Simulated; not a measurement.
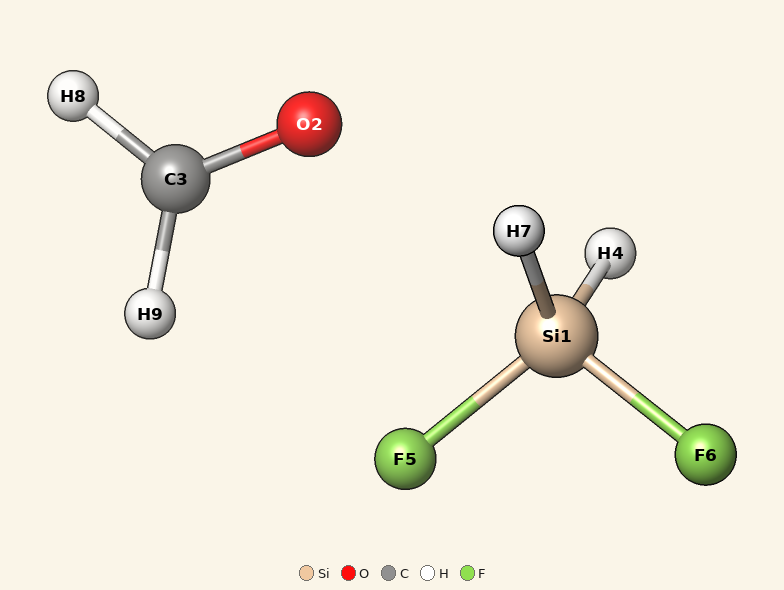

Atoms carry their numbers in the input. The geometry was computed by an optimisation with PBE0-D4/def2-TZVP.

How are the neighbours of atom 1 arranged?

Answer. Si1 has 4 neighbours (H4 at 1.47, F5 at 1.60, F6 at 1.60, H7 at 1.47 Å); the arrangement is tetrahedral.

Describe the coordination of atom 3.

Answer. C3 has 3 neighbours (O2 at 1.20, H8 at 1.11, H9 at 1.10 Å); the arrangement is trigonal planar.

Cost: the PBE0-D4/def2-TZVP run behind this (9 atoms in its input) took 82 s on 4 threads of Arm Neoverse V1. The host was shared with other jobs. The program was a development build.
